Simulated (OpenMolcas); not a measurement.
# Single-point calculation of SiH3

SiH3, multiplicity 2, computed with CASPT2/6-31G (OpenMolcas 26.06).

The geometry comes from this level: PBE0-D4/def2-TZVP.

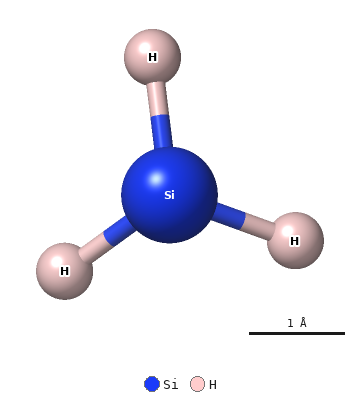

The structure as given in the input (ball-and-stick view, seen on its broad side). Bond lengths as drawn: H–Si 1.49 Å.

The input:
```
>>> EXPORT MOLCAS_PRINT=2
&GATEWAY
BasLib=$CurrDir
Coord=coord.xyz
Basis=6-31G
Group=NoSym
&SEWARD
&RASSCF
FileOrb=$CurrDir/step2.RasOrb
Spin=2
Nactel=3 0 0
Inactive=7
Ras2=3
OrbListing=Nothing
&CASPT2
Imaginary=0.1
Frozen=5
```

File coord.xyz:
```
4

Si     0.293780    -0.026900    -0.164030
H      0.559150     0.665300     1.123900
H     -0.224040    -1.401650     0.060130
H     -0.628890     0.763250    -1.019990
```

Run on 1 thread of Arm Neoverse V2, 24 GiB of memory available, shared host.

Launched with:
```bash
export MOLCAS_MEM=1860
pymolcas step3.input > step3.log
```

What the program printed:
```
--- Start Module: gateway ---

                                              &GATEWAY

                       available to each process: 1.9 GB of memory, 1 thread

 Basis Set     1 Label: SI.6-31G
 Basis set is read from library:.
 basistype.tbl is not found

 Basis Set     2 Label: H.6-31G
 Basis set is read from library:.
 basistype.tbl is not found

++    Symmetry information:
      ---------------------

                    Character Table for C1

                             E
                    a        1  x, y, xy, Rz, z, xz, Ry, yz, Rx, I
--

++    Basis set information:
      ----------------------

      Basis set label: SI.6-31G.........

      Electronic valence basis set:
      ------------------
      Associated Effective Charge  14.000000 au
      Associated Actual Charge     14.000000 au
      Nuclear Model: Point charge

      Shell  nPrim  nBasis  Cartesian Spherical Contaminant
         s      16       4        X
         p      10       3        X

      Basis set label: H.6-31G.........

      Electronic valence basis set:
      ------------------
      Associated Effective Charge   1.000000 au
      Associated Actual Charge      1.000000 au
      Nuclear Model: Point charge

      Shell  nPrim  nBasis  Cartesian Spherical Contaminant
         s       4       2        X
--

++    Molecular structure info:
      -------------------------

                    ************************************************
                    **** Cartesian Coordinates / bohr, angstrom ****
                    ************************************************

     Center  Label                x              y              z                     x              y              z
        1      SI1              0.555164      -0.050834      -0.309972              0.293780      -0.026900      -0.164030
        2      H2               1.056640       1.257235       2.123863              0.559150       0.665300       1.123900
        3      H3              -0.423374      -2.648735       0.113629             -0.224040      -1.401650       0.060130
        4      H4              -1.188430       1.442333      -1.927502             -0.628890       0.763250      -1.019990

                    ***************************************
                    *    InterNuclear Distances / bohr    *
                    ***************************************

               1 SI1           2 H2            3 H3            4 H4
    1 SI1      0.000000
    2 H2       2.808216        0.000000
    3 H3       2.808214        4.635524        0.000000
    4 H4       2.808215        4.635532        4.635554        0.000000

                    *******************************************
                    *    InterNuclear Distances / angstrom    *
                    *******************************************

               1 SI1           2 H2            3 H3            4 H4
    1 SI1      0.000000
    2 H2       1.486044        0.000000
    3 H3       1.486043        2.453014        0.000000
    4 H4       1.486043        2.453018        2.453030        0.000000

                    **************************************
                    *    Valence Bond Angles / degree    *
                    **************************************
                          Atom centers                 Phi
                      2 H2       1 SI1      3 H3       111.25
                      2 H2       1 SI1      4 H4       111.25
                      3 H3       1 SI1      4 H4       111.25
--

            Nuclear Potential Energy             15.60329600 au

--- Stop Module: gateway /rc=_RC_ALL_IS_WELL_ ---

--- Start Module: seward ---

                                              &SEWARD

                       available to each process: 1.9 GB of memory, 1 thread

               SEWARD will generate:
                  Multipole Moment integrals up to order  2
                  Kinetic Energy integrals
                  Nuclear Attraction integrals (point charge)
                  One-Electron Hamiltonian integrals
                  Velocity integrals
                  Orbital angular momentum around (  0.4830  -0.0442  -0.2697 )
                  Velocity quadrupole around (  0.4830  -0.0442  -0.2697 )
                  Two-Electron Repulsion integrals

                   Integrals are discarded if absolute value <: 1.00E-14
                   Integral cutoff threshold is set to       <: 1.00E-16

            Nuclear Potential Energy             15.60329600 au

      Basis set specifications :
      Symmetry species         a
      Basis functions           19

--- Stop Module: seward /rc=_RC_ALL_IS_WELL_ ---

--- Start Module: rasscf ---

                                              &RASSCF

                       available to each process: 1.9 GB of memory, 1 thread

      Header of the ONEINT file:
      --------------------------

      OrdInt status: non-squared

      Cartesian coordinates in angstrom:
      -----------------------------------------------------
      No.  Label        X            Y            Z
      -----------------------------------------------------
       1   SI1        0.29378000  -0.02690000  -0.16403000
       2   H2         0.55915000   0.66530000   1.12390000
       3   H3        -0.22404000  -1.40165000   0.06013000
       4   H4        -0.62889000   0.76325000  -1.01999000
      -----------------------------------------------------
      Nuclear repulsion energy =   15.60329600

++    Wave function specifications:
      -----------------------------

      Number of closed shell electrons          14
      Number of electrons in active shells       3
      Max number of holes in RAS1 space          0
      Max nr of electrons in RAS3 space          0
      Number of inactive orbitals                7
      Number of active orbitals                  3
      Number of secondary orbitals               9
      Spin quantum number                      0.5
      State symmetry                             1
--

++    Orbital specifications:
      -----------------------

      Symmetry species                           1
                                                 a
      Frozen orbitals                            0
      Inactive orbitals                          7
      Active orbitals                            3
      RAS1 orbitals                              0
      RAS2 orbitals                              3
      RAS3 orbitals                              0
      Secondary orbitals                         9
      Deleted orbitals                           0
      Number of basis functions                 19
--

++    CI expansion specifications:
      ----------------------------

      Number of CSFs                             8
      Number of determinants                     9
      Number of root(s) required                 1
      Root chosen for geometry opt.              1
      CI root used                               1

      highest root included in the CI            1
      max. size of the explicit Hamiltonian      8
--

++    Optimization specifications:
      ----------------------------

      RASSCF algorithm: Conventional
      Maximum number of macro iterations       200
      Maximum number of SX iterations          100
      Threshold for RASSCF energy            1.000E-08
      Threshold for max MO rotation          1.000E-01
      Threshold for max BLB element          1.000E-04
      Level shift parameter                  5.000E-01
      Make Quasi-Newton update
--

      The MO-coefficients are taken from the file:
      step2.RasOrb
      Title: RASSCF average (pseudo-natural) orbitals

      Total molecular charge    0.00

      ************************************************************************************************************************
      *                                            Wave function control section                                             *
      ************************************************************************************************************************

                                         RASSCF iterations: Energy and convergence statistics
                                         ----------------------------------------------------

          iter iter root      energy       change     param      element    value   shift minimum  type update hh:mm:ss
 Nr of preliminary CI iterations:   1
        1   1    3    1  -290.58156775    0.00E+00  -3.83E-06    8  13 1 -2.97E-06   0.18   0.00    SX    NO    0:00:00
        2   1    3    1  -290.58156775   -3.18E-11  -2.28E-06    8  13 1 -1.26E-06   0.18   0.00    SX    NO    0:00:00
        3   1    2    1  -290.58156775   -5.34E-12  -1.26E-06    8  13 1 -5.72E-07   0.18   0.00    SX    NO    0:00:00
        4   1    2    1  -290.58156775   -1.14E-12  -6.54E-07    8  13 1 -2.74E-07   0.18   0.00    SX    NO    0:00:00
      Convergence after  4 iterations
        5   1    2    1  -290.58156775   -9.09E-13  -6.54E-07    8  13 1 -1.34E-07   0.18   0.00    SX    NO    0:00:00

      ************************************************************************************************************************
                                                      Wave function printout:
                       occupation of active orbitals, and spin coupling of open shells (u,d: Spin up or down)
      ************************************************************************************************************************

      Note: transformation to natural orbitals
      has been made, which may change the order of the CSFs.

      printout of CI-coefficients larger than  0.05 for root  1
      energy=    -290.581568
      conf/sym  111     Coeff  Weight
             1  2u0   0.99376 0.98757
             8  0u2   0.10206 0.01042

      Natural orbitals and occupation numbers for root  1
      sym 1:   1.976283   1.000338   0.023380

      ************************************************************************************************************************
      *                                                    Final results                                                     *
      ************************************************************************************************************************

++    Final optimization conditions:
      ------------------------------

      Average CI energy                            -290.58156775
      RASSCF energy for state  1                   -290.58156775
      Super-CI energy                                -0.00000000
      RASSCF energy change                           -0.00000000
      Max change in MO coefficients               3.032E-06
      Max non-diagonal density matrix element    -6.539E-07
      Maximum BLB matrix element                 -1.341E-07
      (orbital pair   8,  13 in symmetry   1)
      Norm of electronic gradient            2.436E-07
--

      Final state energy(ies):
      ------------------------

::    RASSCF root number  1 Total energy:   -290.58156775
      Von Neumann Entropy (Root   1) =  0.59196

      Mulliken population analysis for root number:  1
      -----------------------------------------------

++    Molecular charges:
      ------------------

      Mulliken charges per centre
      ---------------------------

                SI1     H2      H3      H4
      Total   13.5091  1.1465  1.1722  1.1722

      N-E      0.4909 -0.1465 -0.1722 -0.1722

      Total electronic charge=   17.000000

      Total            charge=   -0.000000
--

      Expectation values of various properties for root number:  1
      -----------------------------------------------------------

++    Molecular properties:
      ---------------------

      Charge (e):
                      =   -0.0000
      Dipole Moment (debye):
      Origin of the operator (angstrom)=    0.2556   -0.0234   -0.1427
                   X=  2.3044E-01               Y=  4.2495E-02               Z= -1.2081E-03           Total=  2.3433E-01
      Quadrupole Moment (debye*angstrom):
      Origin of the operator (angstrom)=    0.2556   -0.0234   -0.1427
                  XX= -1.6422E+01              XY=  5.0895E-03              XZ= -7.9876E-02              YY= -1.6623E+01
                  YZ=  7.8102E-02              ZZ= -1.6476E+01
      In traceless form (debye*angstrom)
                  XX=  1.2713E-01              XY=  7.6343E-03              XZ= -1.1981E-01              YY= -1.7348E-01
                  YZ=  1.1715E-01              ZZ=  4.6354E-02
--

      Mulliken spin population analysis for root number:  1
      ---------------------------------------------------

++    Molecular charges:
      ------------------

      Mulliken spin population per centre
      ---------------------------

                SI1     H2      H3      H4
      Total    0.9752 -0.0102  0.0175  0.0175

      Total electronic spin=    1.000000
--

      Average orbitals are written to the RASORB file
      Natural orbitals for root   1 are written to the RASORB.1 file
      Spin density orbitals for root   1 are written to the SPDORB.1 file

--- Stop Module: rasscf /rc=_RC_ALL_IS_WELL_ ---

--- Start Module: caspt2 ---

                                              &CASPT2

                       available to each process: 1.9 GB of memory, 1 thread

 ###############################################################################
 ###    WARNING: User changed nr of frozen orbitals.                         ###
 ###############################################################################

++    Wave function specifications:
      -----------------------------

      Number of closed shell electrons           4
      Number of electrons in active shells       3
      Max number of holes in RAS1 space          0
      Max number of electrons in RAS3 space      0
      Number of inactive orbitals                2
      Number of active orbitals                  3
      Number of secondary orbitals               9
      Spin quantum number                      0.5
      State symmetry                             1
      Number of CSFs                             8
      Number of CASSCF root(s) available         1
      CASPT2 state passed to geometry opt.       1
      A file JOBMIX will be created
      This is a CASSCF or RASSCF reference function
--

++    Orbital specifications:
      -----------------------

      Symmetry species                           1
                                                 a
      Frozen orbitals                            5
      Inactive orbitals                          2
      Active orbitals                            3
      Secondary orbitals                         9
      Deleted orbitals                           0
      Number of basis functions                 19
--

++    CASPT2 specifications:
      ----------------------

      Type of calculation                        SS-CASPT2
      Fock operator                              state-specific
      IPEA shift                                 0.25
      Real shift                                 0.00
      Imaginary shift                            0.10
      The input orbitals will be transformed to quasi-canonical
--

--------------------------------------------------------------------------------
 Estimated memory requirements:
  POLY3 :                   250248
  RHS:                      251256
  SIGMA :                   251296
  PRPCTL:                        0
 Available workspace:    232490918

++ CASPT2 computation for group   1

********************************************************************************
 Multi-State initialization phase begins for group   1
--------------------------------------------------------------------------------
********************************************************************************
 Compute H0 matrices for state    1
--------------------------------------------------------------------------------
--------------------------------------------------------------------------------
 H0 matrices have been computed.

********************************************************************************
  CASPT2 EQUATION SOLUTION
--------------------------------------------------------------------------------

  Total nr of CASPT2 parameters:
   Before reduction:        1785
   After  reduction:        1407

 Variance of |WF0>:       0.0828374715

 The contributions to the second order correlation energy in atomic units.
-----------------------------------------------------------------------------------------------------------------------------
  IT.      VJTU        VJTI        ATVX        AIVX        VJAI        BVAT        BJAT        BJAI        TOTAL       RNORM
-----------------------------------------------------------------------------------------------------------------------------
   1    -0.000098   -0.000328   -0.000701   -0.002419   -0.002278   -0.003091   -0.006954   -0.022290   -0.038160    0.006171
   2    -0.000103   -0.000354   -0.000732   -0.002510   -0.002326   -0.003147   -0.006981   -0.022340   -0.038494    0.001283
   3    -0.000104   -0.000356   -0.000733   -0.002511   -0.002328   -0.003148   -0.006973   -0.022331   -0.038483    0.000307
   4    -0.000104   -0.000357   -0.000732   -0.002509   -0.002325   -0.003145   -0.006971   -0.022327   -0.038470    0.000057
   5    -0.000104   -0.000357   -0.000732   -0.002509   -0.002325   -0.003145   -0.006971   -0.022327   -0.038471    0.000011
   6    -0.000104   -0.000357   -0.000732   -0.002509   -0.002325   -0.003146   -0.006971   -0.022328   -0.038471    0.000002
-----------------------------------------------------------------------------------------------------------------------------

  FINAL CASPT2 RESULT:

      Reference energy:        -290.5815677492
      E2 (Non-variational):      -0.0384712482
      Shift correction:          -0.0001106489
      E2 (Variational):          -0.0385818971
      Total energy:            -290.6201496463
      Residual norm:              0.0000003348
      Reference weight:           0.98040

      Contributions to the CASPT2 correlation energy
      Active & Virtual Only:         -0.0038776211
      One Inactive Excited:          -0.0095837063
      Two Inactive Excited:          -0.0250099207

++ Denominators, etc.
--------------------------------------------------------------------------------------------------------------
 Report on small energy denominators, large coefficients, and large energy contributions.
CASE  SYMM ACTIVE-MIX  NON-ACTIVE INDICES          DENOMINATOR     RHS VALUE       COEFFICIENT     CONTRIBUTION
BJAIP    1  Se1.018 In1.006 Se1.019 In1.007         3.56359008      0.10272753     -0.02915215     -0.00299473
BJAIP    1  Se1.012 In1.007 Se1.012 In1.007         1.37139913      0.04093168     -0.02944788     -0.00120535
BJAIP    1  Se1.015 In1.007 Se1.015 In1.007         1.73627493      0.04637353     -0.02662033     -0.00123448
--

   (Skipping property calculation,
    use PROP keyword to activate)
--

  Total CASPT2 energies:
::    CASPT2 Root  1     Total energy:   -290.62014965

  A NEW JOBIPH FILE NAMED 'JOBMIX' IS PREPARED.
********************************************************************************
--- Stop Module: caspt2 /rc=_RC_ALL_IS_WELL_ ---

.##################.
.# Happy landing! #.
.##################.

    Timing: Wall=1.35 User=1.06 System=0.27
```

Key numbers:

| quantity | value |
| --- | --- |
| outcome | converged |
| total energy | −290.620150 hartree |
| CASSCF energy | −290.581568 hartree |
| basis functions | 19 |
| wall time | 1.5 s |
| peak memory | 0.37 GiB |
